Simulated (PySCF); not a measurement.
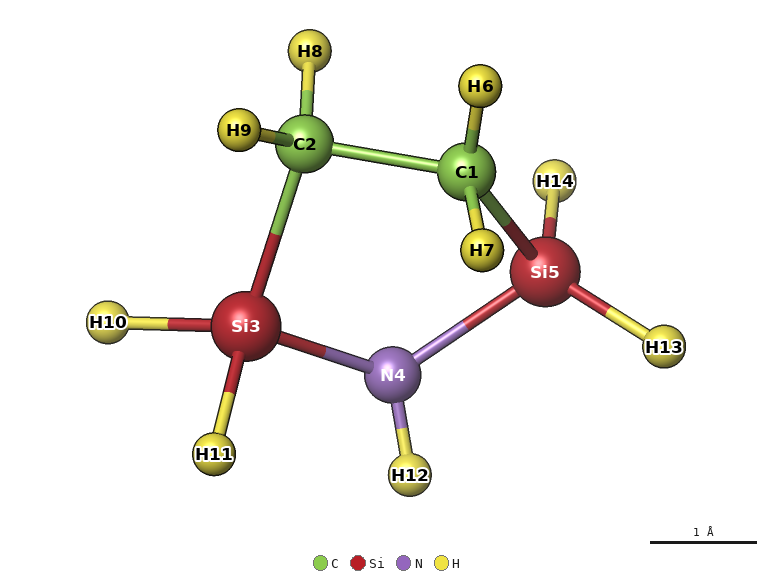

Atoms carry their numbers in the input. Geometry: a frame of a GFN2-xTB molecular-dynamics simulation, not a minimum.

Q: How are the neighbours of atom 2 arranged?

A: C2 has 4 neighbours (C1 at 1.57, Si3 at 1.91, H8 at 1.19, H9 at 1.10 Å); the arrangement is tetrahedral.

Q: What is the dihedral angle C2–C1–Si5–N4?

A: 37° in size, that is gauche.

Run time: the PBE0/pcSseg-1 NMR shielding run behind this (14 atoms in its input) took 36 s of wall time on one thread (processor not recorded).
